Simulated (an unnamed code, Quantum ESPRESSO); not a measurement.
# RbCl(001): dielectric constant from slabs in a field, part 2 of 5

How well do thin films like RbCl(001), 5 layers screen a field, with the ions clamped and free?

Quantum ESPRESSO 7.5; plane-wave DFT, LDA, GBRV ultrasoft pseudopotentials; geometry by the unnamed code with PAW datasets.

So far: The starting structure; Relaxation with the unnamed code, 5 layers.

## Step 3: SCF with pw.x, 5 layers: no field

The slab without a field is the reference for all differences.

Level of this step: plane-wave DFT, LDA, GBRV ultrasoft pseudopotentials (Quantum ESPRESSO 7.5).

Input file n5.f0.in:

```
&control
  prefix = 'n5.f0'
  outdir = './out'
  pseudo_dir = './pseudo'
  calculation = 'scf'
  tprnfor = .true.
  tefield = .true.
  dipfield = .true.
/
&system
  ibrav = 0
  nat = 10
  ntyp = 2
  ecutwfc = 40
  ecutrho = 200
  occupations = 'fixed'
  edir = 3
  emaxpos = 0.97
  eopreg = 0.04
  eamp = 0.0
/
&electrons
  conv_thr = 1e-10
  mixing_beta = 0.5
  electron_maxstep = 120
/
ATOMIC_SPECIES
  Rb  85.4678  rb_lda_v1.uspp.F.UPF
  Cl  35.4500  cl_lda_v1.4.uspp.F.UPF
CELL_PARAMETERS angstrom
  4.72347329830000 0.00000000000000 0.00000000000000
  0.00000000000000 4.72347329830000 0.00000000000000
  0.00000000000000 0.00000000000000 29.36000000000000
ATOMIC_POSITIONS crystal
  Rb  0.000000000000 0.000000000000 0.272939617544
  Cl  0.500000000000 0.500000000000 0.272148555546
  Rb  0.500000000000 0.500000000000 0.385694757710
  Cl  -0.000000000000 0.000000000000 0.385742894235
  Rb  -0.000000000000 0.000000000000 0.499999999138
  Cl  0.500000000000 0.500000000000 0.499999997873
  Rb  0.500000000000 0.500000000000 0.614305236596
  Cl  -0.000000000000 0.000000000000 0.614257114872
  Rb  -0.000000000000 0.000000000000 0.727060379943
  Cl  0.500000000000 0.500000000000 0.727851446542
K_POINTS automatic
  4 4 1 0 0 0
```

On the command line:

```console
$ OMP_NUM_THREADS=1 mpirun -n 8 pw.x -nk 1 -in n5.f0.in > n5.f0.out
```

What it wrote:

```text
Program PWSCF v.7.5 starts
[citation notice left out]

     Parallel version (MPI & OpenMP), running on       8 processor cores
     Number of MPI processes:                 8
     Threads/MPI process:                     1

     MPI processes distributed on     1 nodes
[...]
Current dimensions of program PWSCF are:
     Max number of different atomic species (ntypx) = 10
     Max number of k-points (npk) =  40000
     Max angular momentum in pseudopotentials (lmaxx) =  4
     Presently no symmetry can be used with electric field

     R & G space division:  proc/nbgrp/npool/nimage =       8
     Subspace diagonalization in iterative solution of the eigenvalue problem:
     a serial algorithm will be used

     Parallelization info
     --------------------
     sticks:   dense  smooth     PW     G-vecs:    dense   smooth      PW
     Min         158     125     36                26380    18855    2958
     Max         159     126     37                26401    18876    2981
     Sum        1265    1005    293               211097   150923   23765

     Using Slab Decomposition

     bravais-lattice index     =            0
     lattice parameter (alat)  =       8.9261  a.u.
     unit-cell volume          =    4420.5426 (a.u.)^3
     number of atoms/cell      =           10
     number of atomic types    =            2
     number of electrons       =        80.00
     number of Kohn-Sham states=           40
     kinetic-energy cutoff     =      40.0000  Ry
     charge density cutoff     =     200.0000  Ry
     scf convergence threshold =      1.0E-10
     mixing beta               =       0.5000
     number of iterations used =            8  plain     mixing
     Exchange-correlation=  SLA  PZ   NOGX NOGC
                           (   1   1   0   0   0   0   0)

     celldm(1)=   8.926071  celldm(2)=   0.000000  celldm(3)=   0.000000
     celldm(4)=   0.000000  celldm(5)=   0.000000  celldm(6)=   0.000000

     crystal axes: (cart. coord. in units of alat)
               a(1) = (   1.000000   0.000000   0.000000 )
               a(2) = (   0.000000   1.000000   0.000000 )
               a(3) = (   0.000000   0.000000   6.215765 )

     reciprocal axes: (cart. coord. in units 2 pi/alat)
               b(1) = (  1.000000  0.000000  0.000000 )
               b(2) = (  0.000000  1.000000  0.000000 )
               b(3) = (  0.000000  0.000000  0.160881 )

     PseudoPot. # 1 for Rb read from file:
     ./pseudo/rb_lda_v1.uspp.F.UPF
     Pseudo is Ultrasoft + core correction, Zval =  9.0
     Generated by new atomic code, or converted to UPF format
     Using radial grid of  881 points,  6 beta functions with:
                l(1) =   0
                l(2) =   0
                l(3) =   1
                l(4) =   1
                l(5) =   2
                l(6) =   2
     Q(r) pseudized with  8 coefficients,  rinner =    1.900   1.900   1.900
                                                       1.900   1.900

     PseudoPot. # 2 for Cl read from file:
     ./pseudo/cl_lda_v1.4.uspp.F.UPF
     Pseudo is Ultrasoft + core correction, Zval =  7.0
     Generated by new atomic code, or converted to UPF format
     Using radial grid of  909 points,  6 beta functions with:
                l(1) =   0
                l(2) =   0
                l(3) =   1
                l(4) =   1
                l(5) =   2
                l(6) =   2
     Q(r) pseudized with  8 coefficients,  rinner =    1.300   1.300   1.300
                                                       1.300   1.300

     atomic species   valence    mass     pseudopotential
     Rb                9.00    85.46780     Rb( 1.00)
     Cl                7.00    35.45000     Cl( 1.00)

     No symmetry found

   Cartesian axes

     site n.     atom                  positions (alat units)
         1        Rb     tau(   1) = (   0.0000000   0.0000000   1.6965285  )
         2        Cl     tau(   2) = (   0.5000000   0.5000000   1.6916115  )
         3        Rb     tau(   3) = (   0.5000000   0.5000000   2.3973880  )
         4        Cl     tau(   4) = (   0.0000000   0.0000000   2.3976872  )
         5        Rb     tau(   5) = (   0.0000000   0.0000000   3.1078825  )
         6        Cl     tau(   6) = (   0.5000000   0.5000000   3.1078825  )
         7        Rb     tau(   7) = (   0.5000000   0.5000000   3.8183770  )
         8        Cl     tau(   8) = (   0.0000000   0.0000000   3.8180779  )
         9        Rb     tau(   9) = (   0.0000000   0.0000000   4.5192365  )
        10        Cl     tau(  10) = (   0.5000000   0.5000000   4.5241535  )

     number of k points=    10
                       cart. coord. in units 2pi/alat
        k(    1) = (   0.0000000   0.0000000   0.0000000), wk =   0.1250000
        k(    2) = (   0.0000000   0.2500000   0.0000000), wk =   0.2500000
        k(    3) = (   0.0000000  -0.5000000   0.0000000), wk =   0.1250000
        k(    4) = (   0.2500000   0.0000000   0.0000000), wk =   0.2500000
        k(    5) = (   0.2500000   0.2500000   0.0000000), wk =   0.2500000
        k(    6) = (   0.2500000  -0.5000000   0.0000000), wk =   0.2500000
        k(    7) = (   0.2500000  -0.2500000   0.0000000), wk =   0.2500000
        k(    8) = (  -0.5000000   0.0000000   0.0000000), wk =   0.1250000
        k(    9) = (  -0.5000000   0.2500000   0.0000000), wk =   0.2500000
        k(   10) = (  -0.5000000  -0.5000000   0.0000000), wk =   0.1250000

     Dense  grid:   211097 G-vectors     FFT dimensions: (  45,  45, 250)

     Smooth grid:   150923 G-vectors     FFT dimensions: (  36,  36, 225)

     Initial potential from superposition of free atoms

     starting charge      77.4781, renormalised to      80.0000

     negative rho (up, down):  4.065E-01 0.000E+00

     Adding external electric field

     Computed dipole along edir(3) :
        Dipole               -0.0000 Ry au,         -0.0000 Debye
        Dipole field         -0.0000 Ry au,

        Potential amp.        0.0000 Ry
        Total length         53.2631 bohr

     Starting wfcs are   70 randomized atomic wfcs

     Self-consistent Calculation

     iteration #  1     ecut=    40.00 Ry     beta= 0.50
     Davidson diagonalization with overlap
     ethr =  1.00E-02,  avg # of iterations =  1.0

     Threshold (ethr) on eigenvalues was too large:
     Diagonalizing with lowered threshold

[...]
estimated scf accuracy    <       0.03513246 Ry

     iteration #  3     ecut=    40.00 Ry     beta= 0.50
[...]
negative rho (up, down):  3.939E-01 0.000E+00

[...]
Dipole                0.0000 Ry au,          0.0001 Debye
[...]
total energy              =    -434.13866568 Ry
     estimated scf accuracy    <       0.00373104 Ry

     iteration #  4     ecut=    40.00 Ry     beta= 0.50
[...]
negative rho (up, down):  3.930E-01 0.000E+00

[...]
Dipole               -0.0000 Ry au,         -0.0000 Debye
[...]
total energy              =    -434.13891034 Ry
     estimated scf accuracy    <       0.00031900 Ry

     iteration #  5     ecut=    40.00 Ry     beta= 0.50
[...]
negative rho (up, down):  3.926E-01 0.000E+00

[...]
Dipole               -0.0000 Ry au,         -0.0000 Debye
[...]
total energy              =    -434.13894990 Ry
     estimated scf accuracy    <       0.00000748 Ry

     iteration #  6     ecut=    40.00 Ry     beta= 0.50
[...]
negative rho (up, down):  3.921E-01 0.000E+00

[...]
Dipole                0.0000 Ry au,          0.0000 Debye
[...]
total energy              =    -434.13895648 Ry
     estimated scf accuracy    <       0.00000045 Ry

     iteration #  7     ecut=    40.00 Ry     beta= 0.50
[...]
negative rho (up, down):  3.919E-01 0.000E+00

[...]
Dipole               -0.0000 Ry au,         -0.0000 Debye
[...]
total energy              =    -434.13895654 Ry
     estimated scf accuracy    <       0.00000030 Ry

     iteration #  8     ecut=    40.00 Ry     beta= 0.50
[...]
negative rho (up, down):  3.919E-01 0.000E+00

[...]
Dipole                0.0000 Ry au,          0.0000 Debye
[...]
total energy              =    -434.13895662 Ry
     estimated scf accuracy    <       0.00000001 Ry

     iteration #  9     ecut=    40.00 Ry     beta= 0.50
[...]
negative rho (up, down):  3.919E-01 0.000E+00

[...]
Dipole               -0.0000 Ry au,         -0.0000 Debye
[...]
total energy              =    -434.13895662 Ry
     estimated scf accuracy    <          2.4E-10 Ry

     iteration # 10     ecut=    40.00 Ry     beta= 0.50
[...]
negative rho (up, down):  3.919E-01 0.000E+00

[...]
Dipole               -0.0000 Ry au,         -0.0000 Debye
[...]
End of self-consistent calculation

          k = 0.0000 0.0000 0.0000 ( 18839 PWs)   bands (ev):

   -26.6359 -26.6359 -26.4172 -26.3822 -26.3813 -14.3509 -14.3457 -14.3083
   -14.1181 -14.1173 -10.8147 -10.8024 -10.6988 -10.6988 -10.6988 -10.6988
   -10.5922 -10.5347 -10.5347 -10.4841 -10.4841 -10.4647 -10.4646 -10.4646
   -10.4479  -2.9266  -2.8932  -2.7458  -2.5566  -2.5566  -2.5358  -2.5358
    -2.5240  -2.4808  -2.4808  -2.4333  -2.3492  -2.3492  -2.3480  -2.3480

          k = 0.0000 0.2500 0.0000 ( 18832 PWs)   bands (ev):

   -26.6337 -26.6337 -26.4145 -26.3799 -26.3795 -14.3732 -14.3647 -14.3351
   -14.1455 -14.1447 -10.7995 -10.7909 -10.6825 -10.6824 -10.6686 -10.6684
   -10.5700 -10.5110 -10.5035 -10.4689 -10.4680 -10.4631 -10.4583 -10.4571
   -10.4476  -3.0351  -3.0174  -2.8844  -2.8432  -2.7686  -2.6982  -2.6687
    -2.6593  -2.6417  -2.6181  -2.6071  -2.4905  -2.4792  -2.4786  -2.4481

          k = 0.0000-0.5000 0.0000 ( 18850 PWs)   bands (ev):

   -26.6314 -26.6314 -26.4117 -26.3777 -26.3777 -14.3955 -14.3820 -14.3633
   -14.1726 -14.1720 -10.7841 -10.7792 -10.6659 -10.6659 -10.6373 -10.6371
   -10.5231 -10.5093 -10.4826 -10.4714 -10.4547 -10.4539 -10.4536 -10.4368
   -10.4355  -3.2572  -3.2438  -3.1682  -3.0473  -3.0222  -2.7782  -2.7706
    -2.7557  -2.7396  -2.7207  -2.6836  -2.6028  -2.6026  -2.4981  -2.4770

          k = 0.2500 0.0000 0.0000 ( 18832 PWs)   bands (ev):

   -26.6337 -26.6337 -26.4145 -26.3799 -26.3795 -14.3732 -14.3647 -14.3351
   -14.1455 -14.1447 -10.7995 -10.7909 -10.6825 -10.6824 -10.6686 -10.6684
   -10.5700 -10.5110 -10.5035 -10.4689 -10.4680 -10.4631 -10.4583 -10.4571
   -10.4476  -3.0351  -3.0174  -2.8844  -2.8432  -2.7686  -2.6982  -2.6687
    -2.6593  -2.6417  -2.6181  -2.6071  -2.4905  -2.4792  -2.4786  -2.4481

          k = 0.2500 0.2500 0.0000 ( 18929 PWs)   bands (ev):

   -26.6316 -26.6316 -26.4121 -26.3778 -26.3776 -14.3671 -14.3565 -14.3311
   -14.1394 -14.1387 -10.7890 -10.7823 -10.7570 -10.7568 -10.6523 -10.6522
   -10.6011 -10.5515 -10.5416 -10.5145 -10.4783 -10.4770 -10.4580 -10.4449
   -10.4437  -3.0584  -3.0565  -2.9738  -2.8679  -2.8272  -2.7162  -2.7035
    -2.6941  -2.6548  -2.6516  -2.5749  -2.4824  -2.4593  -2.4543  -2.4428

          k = 0.2500-0.5000 0.0000 ( 18912 PWs)   bands (ev):

   -26.6295 -26.6295 -26.4097 -26.3758 -26.3757 -14.3611 -14.3476 -14.3284
   -14.1337 -14.1331 -10.7786 -10.7737 -10.7417 -10.7416 -10.7261 -10.7260
   -10.5787 -10.5743 -10.5274 -10.5235 -10.5106 -10.5036 -10.5020 -10.4981
   -10.4562  -3.0364  -3.0347  -2.9591  -2.8525  -2.8506  -2.7399  -2.7102
    -2.7003  -2.6977  -2.6798  -2.6297  -2.5681  -2.5657  -2.4634  -2.4383

[...]
highest occupied level (ev):    -2.3480

!    total energy              =    -434.13895662 Ry
     estimated scf accuracy    <          8.4E-11 Ry

     The total energy is the sum of the following terms:
     one-electron contribution =   -1918.74919379 Ry
     hartree contribution      =     975.24523717 Ry
     xc contribution           =    -112.28566583 Ry
     ewald contribution        =     621.65066583 Ry
     electric field correction =       0.00000000 Ry

     convergence has been achieved in  10 iterations

     negative rho (up, down):  3.919E-01 0.000E+00

     Forces acting on atoms (cartesian axes, Ry/au):

     atom    1 type  1   force =     0.00000000    0.00000002    0.00631370
     atom    2 type  2   force =     0.00000001    0.00000000    0.00627467
     atom    3 type  1   force =     0.00000002   -0.00000002   -0.00028622
     atom    4 type  2   force =     0.00000000    0.00000000   -0.00036287
     atom    5 type  1   force =    -0.00000004    0.00000006    0.00000006
     atom    6 type  2   force =     0.00000001   -0.00000001    0.00000001
     atom    7 type  1   force =     0.00000001   -0.00000006    0.00028622
     atom    8 type  2   force =    -0.00000000   -0.00000001    0.00036287
     atom    9 type  1   force =     0.00000000    0.00000002   -0.00631379
     atom   10 type  2   force =    -0.00000002   -0.00000001   -0.00627465

     Total force =     0.012605     Total SCF correction =     0.000012

[...]
=------------------------------------------------------------------------------=
   JOB DONE.
=------------------------------------------------------------------------------=
```

This step gave:

```
free energy                    : -5906.7614 eV
dipole along the normal        : 0 e·Å
valence top, on the run's zero : -2.348 eV
```

The run needed 10 iterations to bring the estimated error under 1e-10 Ry; the largest force on any atom, held or free, is 0.16 eV/Å.

## Step 4: Potential by pp.x, 5 layers

The vacuum level is read from the electrostatic potential (plot_num = 11), averaged over planes.

Input file n5.f0.pot.in:

```
&inputpp
  prefix = 'n5.f0'
  outdir = './out'
  filplot = 'n5.f0.pot.dat'
  plot_num = 11
/
```

On the command line:

```console
$ OMP_NUM_THREADS=1 mpirun -n 8 pp.x -in n5.f0.pot.in > n5.f0.pot.out
```

What it wrote:

```text
[banner, memory and clock lines left out]
Program POST-PROC v.7.5 starts

          URL

     ./out/n5.f0.save/

     IMPORTANT: XC functional enforced from input :
     Exchange-correlation= PZ
                           (   1   1   0   0   0   0   0)
     Any further DFT definition will be discarded
     Please, verify this is what you really want

     negative rho (up, down):  3.919E-01 0.000E+00

     Adding external electric field

     Computed dipole along edir(3) :
        Dipole               -0.0000 Ry au,         -0.0000 Debye
        Dipole field         -0.0000 Ry au,

        Potential amp.        0.0000 Ry
        Total length         53.2631 bohr

     Calling punch_plot, plot_num =  11

     Adding external electric field

     Computed dipole along edir(3) :
        Dipole               -0.0000 Ry au,         -0.0000 Debye
        Dipole field         -0.0000 Ry au,

        Potential amp.        0.0000 Ry
        Total length         53.2631 bohr

     Writing data to file  n5.f0.pot.dat
     Message from routine chdens:
     namelist plot not found or invalid, exiting
```

Numbers from this step:

- slope of the potential above: 2.81e-5 eV/Å
- upper vacuum line continued to the top atoms, over the valence top: 6.253 eV
- slope of the potential below: -1.77e-5 eV/Å
- lower vacuum line continued to the bottom atoms, over the valence top: 6.253 eV
- vacuum level at the upper face over the valence top of the mesh: 6.253 eV
- vacuum level at the lower face over the valence top of the mesh: 6.253 eV

The potential energy, planar mean oscillates, so the rows of the table below give means over windows of 3.41 Å about each position, cut where the curve ends. Its maxima inside the range that stand out by 2 % of the span (Å: eV): 9.6: 5.95, 13.0: 5.96, 16.3: 5.96, 19.7: 5.95. Its minima: 8.0: -11.2, 11.3: -11.1, 14.7: -11.2, 18.1: -11.1, 21.4: -11.2.

Electrostatic potential energy of an electron, with the sawtooth; zero at the highest filled level of the SCF mesh. The potential energy, planar mean by z; means over each step:

```
z (Å)  potential energy, planar mean (eV)
 1.71                                6.25
 5.12                                6.16
 8.53                               0.602
11.94                               0.613
15.35                               0.607
18.76                               0.583
22.16                               0.809
25.58                                6.25
28.98                                6.25
```

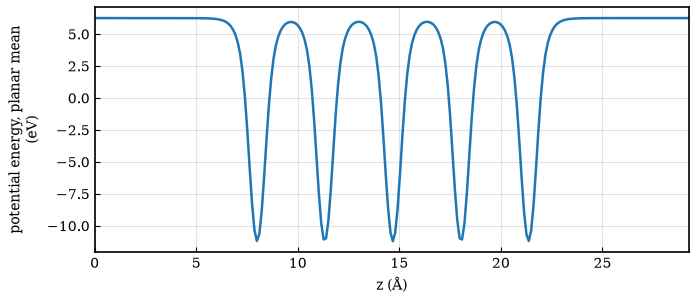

Potential energy, planar mean, plotted against z.

The vacuum is flat to 0.1 meV/Å, so its level is well defined. Inside the slab the curve depends on the local part of the pseudopotentials; only the vacuum level has a meaning of its own.

(Part 2 of 5 ends here.)

[Logs are printed without paths, hosts, clocks, repeated set-up lines and the standing remarks that a program may print on its own settings, such as how far it seeks lower states.]

[Hosts, paths, dates, database ids (printed as entryN), source tags and the programs' standing remarks are cut or masked in the printed files.]

[Maps of the electrostatic potential energy from the unnamed code leave out the sawtooth potential of an applied field or a dipole correction, so their vacuum need not be flat; planar profiles and work functions include it.]
